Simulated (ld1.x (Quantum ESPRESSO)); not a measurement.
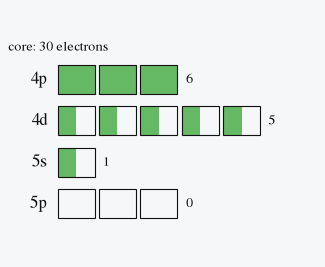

Figure 1. The valence shells of the reference configuration: a box for each of the 2l + 1 orbitals, shaded by the share of the shell that is filled, with the electron count at the right.

# Mo: pseudopotential generation (part 1 of 2)

System: molybdenum (Mo, Z = 42), core [Ar] 3d10 4s2, reference valence 4p6 4d5 5s1 5p0, valence charge 12.
Method: PAW potential, PBE, scalar-relativistic, made with ld1.x (Quantum ESPRESSO) 7.5.

## Input file
```
 &input
   title='Mo', zed=42., rel=1, dft='PBE', iswitch=3,
   config='[Kr] 4d5 5s1 5p0',
   nld=3, rlderiv=3.55, eminld=-5.0, emaxld=5.0, deld=0.02
 /
 &inputp
   pseudotype=3, lpaw=.true., tm=.true., lloc=-2, rcloc=1.60,
   nlcc=.true., new_core_ps=.true., rcore=1.05,
   which_augfun='GAUSS', rmatch_augfun=1.55,
   file_pseudopw='Mo.UPF', file_wfcaegen='ae.wfc', file_wfcncgen='nc.wfc', file_beta='beta', file_chi='chi', file_wfcusgen='us.wfc'
 /
6
5S  1  0   1.00   0.00  2.65  3.25  0.0
5S  1  0   0.00   0.70  2.65  3.25  0.0
4P  2  1   6.00   0.00  1.70  2.00  0.0
5P  3  1   0.00   0.00  1.70  2.00  0.0
4D  3  2   5.00   0.00  1.60  2.15  0.0
4D  3  2   0.00   0.05  1.60  2.15  0.0
 &test
   configts(1)='4p6 4d5 5s1 5p0'
 /
```

## Input of the test run
```
 &input
   title='Mo', zed=42., rel=1, dft='PBE', iswitch=2,
   config='[Kr] 4d5 5s1 5p0'
 /
 &test
   file_pseudo='Mo.UPF', nconf=8,
   configts(1)='4p6 4d5 5s1 5p0',
   configts(2)='4p6 4d5 5s0 5p0',
   configts(3)='4p6 4d4 5s0 5p0',
   configts(4)='4p6 4d3 5s0 5p0',
   configts(5)='4p6 4d2 5s0 5p0',
   configts(6)='4p6 4d5 5s0 5p1',
   configts(7)='4p6 4d6 5s0 5p0',
   configts(8)='4p6 4d4 5s1 5p0'
 /
```

Hardware: 1 CPU thread, shared host.

Launched with:
```bash
ld1.x < Mo.in > Mo.out
```

## Log
```
     Program LD1 v.7.5
     --------------------------- All-electron run ----------------------------

     Mo
     scalar relativistic calculation

     atomic number is 42.00
     dft =PBE   lsd =0 sic =0 latt =0  beta=0.20 tr2=1.0E-14
     Exchange-correlation= PBE
                           (   1   4   3   4   0   0   0)
     mesh =1229 r(mesh) = 100.71859 a.u. xmin = -7.00 dx = 0.01250
     1 Ry =  13.60569312 eV, c = 137.03599908

     n l     nl                  e(Ry)          e(Ha)          e(eV)
     1 0     1S 1( 2.00)     -1456.9408      -728.4704    -19822.6900
     2 0     2S 1( 2.00)      -205.7692      -102.8846     -2799.6323
     2 1     2P 1( 6.00)      -183.9502       -91.9751     -2502.7696
     3 0     3S 1( 2.00)       -35.0245       -17.5123      -476.5332
     3 1     3P 1( 6.00)       -27.8740       -13.9370      -379.2445
     4 0     4S 1( 2.00)        -4.7294        -2.3647       -64.3466
     4 1     4P 1( 6.00)        -2.8286        -1.4143       -38.4852
     3 2     3D 1(10.00)       -16.2417        -8.1208      -220.9794
     4 2     4D 1( 5.00)        -0.2758        -0.1379        -3.7528
     5 0     5S 1( 1.00)        -0.3003        -0.1502        -4.0863
     5 1     5P 1( 0.00)        -0.0767        -0.0383        -1.0434

     final scf error:  3.3E-18 reached in  30 iterations

     Etot =   -8097.243804 Ry,   -4048.621902 Ha, -110168.614336 eV

     Ekin =    8348.961097 Ry,    4174.480548 Ha,  113593.402581 eV
     Encl =  -19514.479581 Ry,   -9757.239791 Ha, -265508.020634 eV
     Eh   =    3315.195666 Ry,    1657.597833 Ha,   45105.534870 eV
     Exc  =    -246.920985 Ry,    -123.460493 Ha,   -3359.531153 eV

     normalization and overlap integrals

     s(1S/1S) =  1.000000  <r> =   0.0352  <r2> =    0.0017  r(max) =   0.0229
     s(2S/2S) =  1.000000  <r> =   0.1537  <r2> =    0.0279  r(max) =   0.1303
     s(2P/2P) =  1.000000  <r> =   0.1340  <r2> =    0.0219  r(max) =   0.1041
     s(3S/3S) =  1.000000  <r> =   0.4289  <r2> =    0.2107  r(max) =   0.3819
     s(3P/3P) =  1.000000  <r> =   0.4306  <r2> =    0.2158  r(max) =   0.3771
     s(4S/4S) =  1.000000  <r> =   1.1075  <r2> =    1.3914  r(max) =   0.9874
     s(4P/4P) =  1.000000  <r> =   1.2378  <r2> =    1.7597  r(max) =   1.0777
     s(3D/3D) =  1.000000  <r> =   0.4153  <r2> =    0.2074  r(max) =   0.3246
     s(4D/4D) =  1.000000  <r> =   1.9997  <r2> =    5.0758  r(max) =   1.3838
     s(5S/5S) =  1.000000  <r> =   3.5954  <r2> =   14.9208  r(max) =   2.9295
     s(5P/5P) =  1.000000  <r> =   5.3883  <r2> =   34.4647  r(max) =   4.1055

     ------------------------ End of All-electron run ------------------------

     --------------------- Generating PAW atomic setup --------------------

      Generating local potential from pseudized AE potential:
      Matching radius rcloc =   1.6000
      Enforcing V''(0)=0 (lloc=-2)

      Local pseudo, rcloc= 1.588 Estimated cut-off energy=    12.66 Ry

      Computing core charge for nlcc:

       r > 1.05 : true rho core
      Core charge pseudized with two Bessel functions
      Integrated core pseudo-charge :   5.27
      Wfc-us  5S rcutus= 3.278  Estimated cut-off energy=     4.28 Ry
      Wfc-us  5S rcutus= 3.278  Estimated cut-off energy=     6.77 Ry
      Wfc-us  4P rcutus= 1.988  Estimated cut-off energy=    21.56 Ry
      Wfc-us  5P rcutus= 1.988  Estimated cut-off energy=    39.92 Ry
      Wfc-us  4D rcutus= 2.143  Estimated cut-off energy=    25.03 Ry
      Wfc-us  4D rcutus= 2.143  Estimated cut-off energy=    26.55 Ry

     Required augmentation: GAUSS   radius:    1.550000
     Message from routine us2paw:
     GAUSS augmentation functions are ususally harder than BESSEL; use BESSEL instead unless you have discontinuity in local potential

     Estimated PAW energy = -323.931291 Ryd

     The PAW screened D coefficients
     1.08024     1.12479     0.00000     0.00000     0.00000     0.00000
     1.12479     1.19223     0.00000     0.00000     0.00000     0.00000
     0.00000     0.00000    -0.98038     0.13243     0.00000     0.00000
     0.00000     0.00000     0.13243    -0.06596     0.00000     0.00000
     0.00000     0.00000     0.00000     0.00000    -0.34682    -0.21643
     0.00000     0.00000     0.00000     0.00000    -0.21643    -0.13328

     The PAW descreened D coefficients (US)
    -0.95340    -0.90581     0.00000     0.00000     0.00000     0.00000
    -0.90581    -0.86012     0.00000     0.00000     0.00000     0.00000
     0.00000     0.00000     0.64385    -0.59820     0.00000     0.00000
     0.00000     0.00000    -0.59820    -0.57683     0.00000     0.00000
     0.00000     0.00000     0.00000     0.00000     1.00863     0.70904
     0.00000     0.00000     0.00000     0.00000     0.70904     0.49731

     ------------------- End of pseudopotential generation -------------------

     --------------------------- All-electron run ----------------------------

     Mo
     scalar relativistic calculation

     atomic number is 42.00
     dft = SLA  PW   PBX  PBC   lsd =0 sic =0 latt =0  beta=0.20 tr2=1.0E-14
     Exchange-correlation=  SLA  PW   PBX  PBC
                           (   1   4   3   4   0   0   0)
     mesh =1229 r(mesh) = 100.71859 a.u. xmin = -7.00 dx = 0.01250
     1 Ry =  13.60569312 eV, c = 137.03599908

     n l     nl                  e(Ry)          e(Ha)          e(eV)
     1 0     1S 1( 2.00)     -1456.9408      -728.4704    -19822.6900
     2 0     2S 1( 2.00)      -205.7692      -102.8846     -2799.6323
     2 1     2P 1( 6.00)      -183.9502       -91.9751     -2502.7696
     3 0     3S 1( 2.00)       -35.0245       -17.5123      -476.5332
     3 1     3P 1( 6.00)       -27.8740       -13.9370      -379.2445
     4 0     4S 1( 2.00)        -4.7294        -2.3647       -64.3466
     4 1     4P 1( 6.00)        -2.8286        -1.4143       -38.4852
     3 2     3D 1(10.00)       -16.2417        -8.1208      -220.9794
     4 2     4D 1( 5.00)        -0.2758        -0.1379        -3.7528
     5 0     5S 1( 1.00)        -0.3003        -0.1502        -4.0863
     5 1     5P 1( 0.00)        -0.0767        -0.0383        -1.0434

     final scf error:  3.3E-18 reached in  30 iterations

     Etot =   -8097.243804 Ry,   -4048.621902 Ha, -110168.614336 eV

     Ekin =    8348.961097 Ry,    4174.480548 Ha,  113593.402581 eV
     Encl =  -19514.479581 Ry,   -9757.239791 Ha, -265508.020634 eV
     Eh   =    3315.195666 Ry,    1657.597833 Ha,   45105.534870 eV
     Exc  =    -246.920985 Ry,    -123.460493 Ha,   -3359.531153 eV

     normalization and overlap integrals

     s(1S/1S) =  1.000000  <r> =   0.0352  <r2> =    0.0017  r(max) =   0.0229
     s(2S/2S) =  1.000000  <r> =   0.1537  <r2> =    0.0279  r(max) =   0.1303
     s(2P/2P) =  1.000000  <r> =   0.1340  <r2> =    0.0219  r(max) =   0.1041
     s(3S/3S) =  1.000000  <r> =   0.4289  <r2> =    0.2107  r(max) =   0.3819
     s(3P/3P) =  1.000000  <r> =   0.4306  <r2> =    0.2158  r(max) =   0.3771
     s(4S/4S) =  1.000000  <r> =   1.1075  <r2> =    1.3914  r(max) =   0.9874
     s(4P/4P) =  1.000000  <r> =   1.2378  <r2> =    1.7597  r(max) =   1.0777
     s(3D/3D) =  1.000000  <r> =   0.4153  <r2> =    0.2074  r(max) =   0.3246
     s(4D/4D) =  1.000000  <r> =   1.9997  <r2> =    5.0758  r(max) =   1.3838
     s(5S/5S) =  1.000000  <r> =   3.5954  <r2> =   14.9208  r(max) =   2.9295
     s(5P/5P) =  1.000000  <r> =   5.3883  <r2> =   34.4647  r(max) =   4.1055

     ------------------------ End of All-electron run ------------------------

     Computing logarithmic derivative in   3.55587
     Computing logarithmic derivative in   3.55587
     Computing the partial wave expansion
     R is outside the sphere for l=    0 j= 0.00
     R is outside the sphere for l=    0 j= 0.00
     R is outside the sphere for l=    1 j= 0.00
     R is outside the sphere for l=    1 j= 0.00
     R is outside the sphere for l=    2 j= 0.00
     R is outside the sphere for l=    2 j= 0.00

     ---------------------- Testing the pseudopotential ----------------------

     Mo
     scalar relativistic calculation

     atomic number is 42.00   valence charge is 12.00
     dft = SLA  PW   PBX  PBC   lsd =0 sic =0 latt =0  beta=0.20 tr2=1.0E-14
     mesh =1229 r(mesh) = 100.71859 xmin = -7.00 dx = 0.01250

     n l     nl             e AE (Ry)        e PS (Ry)    De AE-PS (Ry)
     2 1     4P   1( 6.00)       -2.82861       -2.82861        0.00000
     3 2     4D   1( 5.00)       -0.27582       -0.27582        0.00000
     1 0     5S   1( 1.00)       -0.30034       -0.30034        0.00000
     3 1     5P   1( 0.00)       -0.07669       -0.07669       -0.00000

     eps = 2.1E-16  iter =  4

     Etot =   -8097.243804 Ry,   -4048.621902 Ha, -110168.614336 eV
     Etotps =  -323.931292 Ry,    -161.965646 Ha,   -4407.309748 eV

     Ekin =     147.790117 Ry,      73.895058 Ha,    2010.786974 eV
     Encl =    -303.157852 Ry,    -151.578926 Ha,   -4124.672698 eV
     Ehrt =      78.357429 Ry,      39.178714 Ha,    1066.107127 eV
     Ecxc =    -246.920985 Ry,    -123.460493 Ha,   -3359.531150 eV
     (Ecc =      -8.231113 Ry,      -4.115557 Ha,    -111.989999 eV)

     ---------------------- End of pseudopotential test ----------------------
```

## Output of the test run (extracts)
```
     ---------------------- Testing the pseudopotential ----------------------

     Mo
     scalar relativistic calculation

     atomic number is 42.00   valence charge is 12.00
     dft =SLA  PW   PBX  PBC   lsd =0 sic =0 latt =0  beta=0.20 tr2=1.0E-14
     mesh =1229 r(mesh) = 100.71859 xmin = -7.00 dx = 0.01250

     n l     nl             e AE (Ry)        e PS (Ry)    De AE-PS (Ry)
     2 1     4P   1( 6.00)       -2.82861       -2.82861        0.00000
     3 2     4D   1( 5.00)       -0.27582       -0.27582        0.00000
     1 0     5S   1( 1.00)       -0.30034       -0.30034        0.00000
     3 1     5P   1( 0.00)       -0.07669       -0.07669       -0.00000

     eps = 2.1E-16  iter =  4

     Etot =   -8097.243804 Ry,   -4048.621902 Ha, -110168.614336 eV
     Etotps =  -323.931292 Ry,    -161.965646 Ha,   -4407.309748 eV

     Ekin =     147.790117 Ry,      73.895058 Ha,    2010.786974 eV
     Encl =    -303.157852 Ry,    -151.578926 Ha,   -4124.672698 eV
     Ehrt =      78.357429 Ry,      39.178714 Ha,    1066.107127 eV
     Ecxc =    -246.920985 Ry,    -123.460493 Ha,   -3359.531150 eV
     (Ecc =      -8.231113 Ry,      -4.115557 Ha,    -111.989999 eV)

     ---------------------- End of pseudopotential test ----------------------

     ---------------------- Testing the pseudopotential ----------------------

     Mo
     scalar relativistic calculation

     atomic number is 42.00   valence charge is 12.00
     dft =SLA  PW   PBX  PBC   lsd =0 sic =0 latt =0  beta=0.20 tr2=1.0E-14
     mesh =1229 r(mesh) = 100.71859 xmin = -7.00 dx = 0.01250

     n l     nl             e AE (Ry)        e PS (Ry)    De AE-PS (Ry)
     2 1     4P   1( 6.00)       -3.32867       -3.32793       -0.00073
     3 2     4D   1( 5.00)       -0.76541       -0.76511       -0.00030
     1 0     5S   1( 0.00)       -0.72238       -0.71968       -0.00270
     3 1     5P   1( 0.00)       -0.43422       -0.43417       -0.00004

     eps = 3.2E-15  iter = 12

     Etot =   -8096.737397 Ry,   -4048.368698 Ha, -110161.724320 eV
     Etotps =  -323.425313 Ry,    -161.712656 Ha,   -4400.425552 eV
     dEtot_ae =       0.506407 Ry
     dEtot_ps =       0.505979 Ry,   Delta E=       0.000428 Ry

     Ekin =     147.493652 Ry,      73.746826 Ha,    2006.753370 eV
     Encl =    -296.881004 Ry,    -148.440502 Ha,   -4039.271840 eV
     Ehrt =      72.626537 Ry,      36.313268 Ha,     988.134373 eV
     Ecxc =    -246.664497 Ry,    -123.332249 Ha,   -3356.041454 eV
     (Ecc =      -8.231113 Ry,      -4.115557 Ha,    -111.989999 eV)

     ---------------------- End of pseudopotential test ----------------------

     ---------------------- Testing the pseudopotential ----------------------

     Mo
     scalar relativistic calculation

     atomic number is 42.00   valence charge is 12.00
     dft =SLA  PW   PBX  PBC   lsd =0 sic =0 latt =0  beta=0.20 tr2=1.0E-14
     mesh =1229 r(mesh) = 100.71859 xmin = -7.00 dx = 0.01250

     n l     nl             e AE (Ry)        e PS (Ry)    De AE-PS (Ry)
     2 1     4P   1( 6.00)       -4.17108       -4.17351        0.00243
     3 2     4D   1( 4.00)       -1.53074       -1.53207        0.00133
     1 0     5S   1( 0.00)       -1.30116       -1.29969       -0.00147
     3 1     5P   1( 0.00)       -0.93263       -0.93258       -0.00006

     eps = 1.3E-15  iter = 24

     Etot =   -8095.600994 Ry,   -4047.800497 Ha, -110146.262764 eV
     Etotps =  -322.288675 Ry,    -161.144337 Ha,   -4384.960805 eV
     dEtot_ae =       1.642810 Ry
     dEtot_ps =       1.642617 Ry,   Delta E=       0.000193 Ry

     Ekin =     145.974373 Ry,      72.987187 Ha,    1986.082525 eV
     Encl =    -286.237377 Ry,    -143.118689 Ha,   -3894.457917 eV
     Ehrt =      63.908975 Ry,      31.954488 Ha,     869.525908 eV
     Ecxc =    -245.934646 Ry,    -122.967323 Ha,   -3346.111321 eV
     (Ecc =      -8.231113 Ry,      -4.115557 Ha,    -111.989999 eV)

     ---------------------- End of pseudopotential test ----------------------

     ---------------------- Testing the pseudopotential ----------------------

     Mo
     scalar relativistic calculation

     atomic number is 42.00   valence charge is 12.00
     dft =SLA  PW   PBX  PBC   lsd =0 sic =0 latt =0  beta=0.20 tr2=1.0E-14
     mesh =1229 r(mesh) = 100.71859 xmin = -7.00 dx = 0.01250

     n l     nl             e AE (Ry)        e PS (Ry)    De AE-PS (Ry)
     2 1     4P   1( 6.00)       -5.14642       -5.15675        0.01033  !
     3 2     4D   1( 3.00)       -2.41857       -2.42516        0.00659  !
     1 0     5S   1( 0.00)       -1.96231       -1.96285        0.00054
     3 1     5P   1( 0.00)       -1.51918       -1.52129        0.00211

     eps = 7.2E-15  iter = 13

     Etot =   -8093.635334 Ry,   -4046.817667 Ha, -110119.518600 eV
     Etotps =  -320.319371 Ry,    -160.159686 Ha,   -4358.167066 eV
     dEtot_ae =       3.608470 Ry
     dEtot_ps =       3.611921 Ry,   Delta E=      -0.003450 Ry

     Ekin =     143.031339 Ry,      71.515669 Ha,    1946.040504 eV
     Encl =    -273.003428 Ry,    -136.501714 Ha,   -3714.400857 eV
     Ehrt =      54.650830 Ry,      27.325415 Ha,     743.562427 eV
     Ecxc =    -244.998113 Ry,    -122.499056 Ha,   -3333.369139 eV
     (Ecc =      -8.231113 Ry,      -4.115557 Ha,    -111.989999 eV)

     ---------------------- End of pseudopotential test ----------------------

     ---------------------- Testing the pseudopotential ----------------------

     Mo
     scalar relativistic calculation

     atomic number is 42.00   valence charge is 12.00
     dft =SLA  PW   PBX  PBC   lsd =0 sic =0 latt =0  beta=0.20 tr2=1.0E-14
     mesh =1229 r(mesh) = 100.71859 xmin = -7.00 dx = 0.01250

     n l     nl             e AE (Ry)        e PS (Ry)    De AE-PS (Ry)
     2 1     4P   1( 6.00)       -6.22292       -6.24573        0.02281  !
     3 2     4D   1( 2.00)       -3.40343       -3.41888        0.01545  !
     1 0     5S   1( 0.00)       -2.69065       -2.69115        0.00051
     3 1     5P   1( 0.00)       -2.17762       -2.18807        0.01046  !

     eps = 8.3E-15  iter = 12

     Etot =   -8090.731820 Ry,   -4045.365910 Ha, -110080.014279 eV
     Etotps =  -317.404947 Ry,    -158.702473 Ha,   -4318.514299 eV
     dEtot_ae =       6.511984 Ry
     dEtot_ps =       6.526345 Ry,   Delta E=      -0.014361 Ry

     Ekin =     138.447021 Ry,      69.223511 Ha,    1883.667682 eV
     Encl =    -257.338111 Ry,    -128.669055 Ha,   -3501.263362 eV
     Ehrt =      45.375168 Ry,      22.687584 Ha,     617.360608 eV
     Ecxc =    -243.889025 Ry,    -121.944512 Ha,   -3318.279227 eV
     (Ecc =      -8.231113 Ry,      -4.115557 Ha,    -111.989999 eV)

     ---------------------- End of pseudopotential test ----------------------

     ---------------------- Testing the pseudopotential ----------------------

     Mo
     scalar relativistic calculation

     atomic number is 42.00   valence charge is 12.00
     dft =SLA  PW   PBX  PBC   lsd =0 sic =0 latt =0  beta=0.20 tr2=1.0E-14
     mesh =1229 r(mesh) = 100.71859 xmin = -7.00 dx = 0.01250

     n l     nl             e AE (Ry)        e PS (Ry)    De AE-PS (Ry)
     2 1     4P   1( 6.00)       -2.92986       -2.92965       -0.00021
     3 2     4D   1( 5.00)       -0.36978       -0.36972       -0.00006
     1 0     5S   1( 0.00)       -0.36632       -0.36454       -0.00178
     3 1     5P   1( 1.00)       -0.12816       -0.12815       -0.00000

     eps = 4.9E-15  iter = 12

     Etot =   -8097.013001 Ry,   -4048.506501 Ha, -110165.474109 eV
     Etotps =  -323.700967 Ry,    -161.850484 Ha,   -4404.176022 eV
     dEtot_ae =       0.230802 Ry
     dEtot_ps =       0.230325 Ry,   Delta E=       0.000478 Ry

     Ekin =     147.692686 Ry,      73.846343 Ha,    2009.461369 eV
     Encl =    -301.743896 Ry,    -150.871948 Ha,   -4105.434848 eV
     Ehrt =      77.195448 Ry,      38.597724 Ha,    1050.297582 eV
     Ecxc =    -246.845206 Ry,    -123.422603 Ha,   -3358.500125 eV
     (Ecc =      -8.231113 Ry,      -4.115557 Ha,    -111.989999 eV)

     ---------------------- End of pseudopotential test ----------------------

     ---------------------- Testing the pseudopotential ----------------------

     Mo
     scalar relativistic calculation

     atomic number is 42.00   valence charge is 12.00
     dft =SLA  PW   PBX  PBC   lsd =0 sic =0 latt =0  beta=0.20 tr2=1.0E-14
     mesh =1229 r(mesh) = 100.71859 xmin = -7.00 dx = 0.01250

     n l     nl             e AE (Ry)        e PS (Ry)    De AE-PS (Ry)
     2 1     4P   1( 6.00)       -2.67899       -2.67808       -0.00091
     3 2     4D   1( 6.00)       -0.16965       -0.16957       -0.00007
     1 0     5S   1( 0.00)       -0.25380       -0.25192       -0.00188
     3 1     5P   1( 0.00)       -0.05553       -0.05570        0.00017

     eps = 8.6E-15  iter = 14

     Etot =   -8097.187759 Ry,   -4048.593880 Ha, -110167.851813 eV
     Etotps =  -323.875396 Ry,    -161.937698 Ha,   -4406.549254 eV
     dEtot_ae =       0.056044 Ry
     dEtot_ps =       0.055895 Ry,   Delta E=       0.000149 Ry

     Ekin =     147.922684 Ry,      73.961342 Ha,    2012.590639 eV
     Encl =    -304.585571 Ry,    -152.292785 Ha,   -4144.097806 eV
     Ehrt =      79.929536 Ry,      39.964768 Ha,    1087.496742 eV
     Ecxc =    -247.142045 Ry,    -123.571023 Ha,   -3362.538829 eV
     (Ecc =      -8.231113 Ry,      -4.115557 Ha,    -111.989999 eV)

     ---------------------- End of pseudopotential test ----------------------

     ---------------------- Testing the pseudopotential ----------------------

     Mo
     scalar relativistic calculation

     atomic number is 42.00   valence charge is 12.00
     dft =SLA  PW   PBX  PBC   lsd =0 sic =0 latt =0  beta=0.20 tr2=1.0E-14
     mesh =1229 r(mesh) = 100.71859 xmin = -7.00 dx = 0.01250

     n l     nl             e AE (Ry)        e PS (Ry)    De AE-PS (Ry)
     2 1     4P   1( 6.00)       -3.55610       -3.55937        0.00327
     3 2     4D   1( 4.00)       -0.93829       -0.93975        0.00146
     1 0     5S   1( 1.00)       -0.80656       -0.80584       -0.00072
     3 1     5P   1( 0.00)       -0.49297       -0.49273       -0.00024

     eps = 2.7E-15  iter = 17

     Etot =   -8096.651146 Ry,   -4048.325573 Ha, -110160.550817 eV
     Etotps =  -323.338227 Ry,    -161.669114 Ha,   -4399.240697 eV
     dEtot_ae =       0.592658 Ry
     dEtot_ps =       0.593064 Ry,   Delta E=      -0.000407 Ry

     Ekin =     146.956072 Ry,      73.478036 Ha,    1999.439214 eV
     Encl =    -294.311414 Ry,    -147.155707 Ha,   -4004.310776 eV
     Ehrt =      70.312934 Ry,      35.156467 Ha,     956.656205 eV
     Ecxc =    -246.295820 Ry,    -123.147910 Ha,   -3351.025341 eV
     (Ecc =      -8.231113 Ry,      -4.115557 Ha,    -111.989999 eV)

     ---------------------- End of pseudopotential test ----------------------
```

(Continued in part 2.) Outcome of the run: generated, with a ghost state.

Timing: the run behind this took 6.1 s on one thread (processor not recorded).
